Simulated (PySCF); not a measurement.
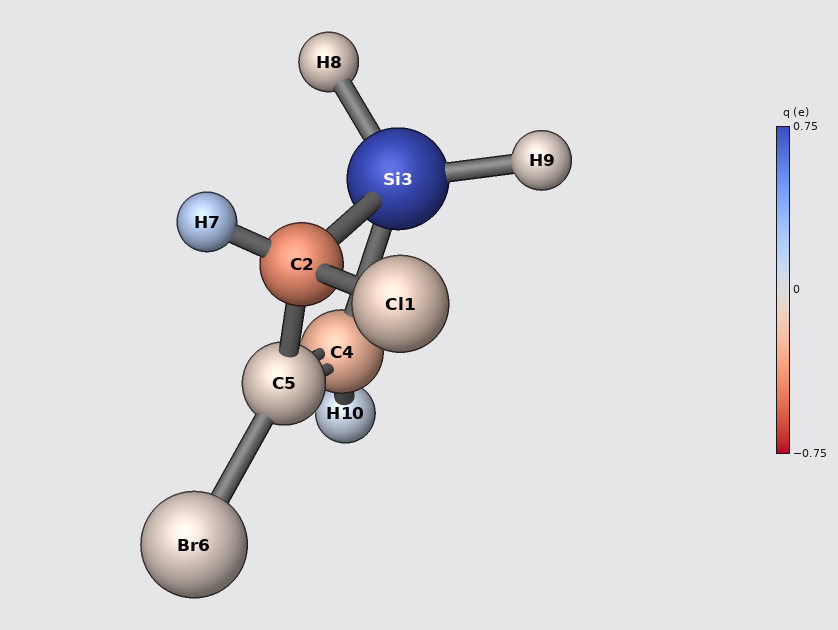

Atoms are coloured by their Mulliken charges. The computed structure is the end point of a GFN2-xTB optimisation. No frequency run is at hand to confirm it as a minimum. Properties computed with PBE0/pcSseg-1, gas phase (PySCF 2.14.0).

List the Mulliken charges.

| atom | value (e) |
| --- | --- |
| Cl1 | −0.11 |
| C2 | −0.40 |
| Si3 | 0.74 |
| C4 | −0.24 |
| C5 | −0.08 |
| Br6 | −0.06 |
| H7 | 0.18 |
| H8 | −0.07 |
| H9 | −0.05 |
| H10 | 0.09 |

Mulliken values depend strongly on the basis set and can even reverse the polarity of a bond. The geometry is semi-empirical. Around Br, Si such bond lengths and angles can be off by a tenth of an ångström or more and by several degrees, and values that hang on the shape move with them.

Cost: the PBE0/pcSseg-1 NMR shielding run behind this (10 atoms in its input) took 19 s of wall time on one thread of Arm Neoverse V2, with a peak memory of 0.77 GiB. The host was shared, so the time is rough.
